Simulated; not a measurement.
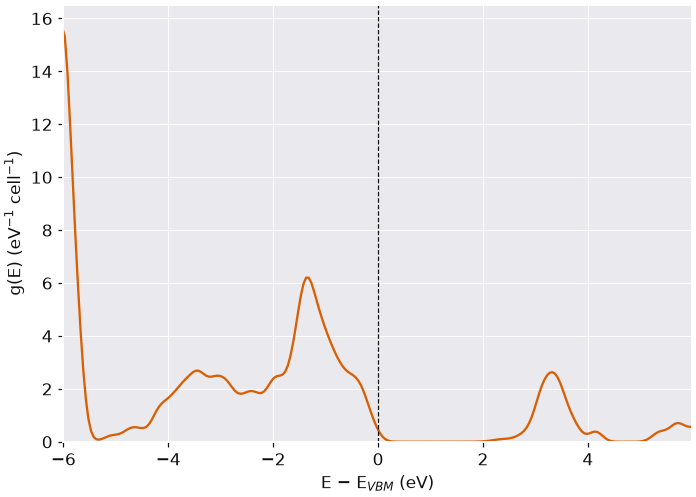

Density of states. Energies are counted from the top of the valence band. The curve is built from the levels of the k mesh with Gaussians 0.3 eV wide, which also blur the band edges.

System: MgZnO₂, space group R-3m (No. 166), 4 atoms in the cell, AlCuO2-166 type type.

DFT, PBEsol, plane waves, PAW, no spin polarisation, 10×10×10 k mesh, 420 eV cutoff, Fermi-Dirac smearing of 0.03 eV.

Question: Metal or insulator, going by the density of states?

Answer: There is a gap; over the k points computed it is 1.99 eV (indirect; the smallest direct gap is 2.52 eV).

Question: Where is the tallest peak of the filled states in the window?

Answer: Within the window shown, the tallest peak of the filled states lies 1.4 eV under the valence-band top, at about 6.2 states per eV and cell.

Run time: the PBEsol single point behind this (4 atoms in its input) took 3.1 s of wall time on 2 threads of AMD EPYC 7R13 (Zen 3). The host was shared, so the time is rough. The program was a development build.
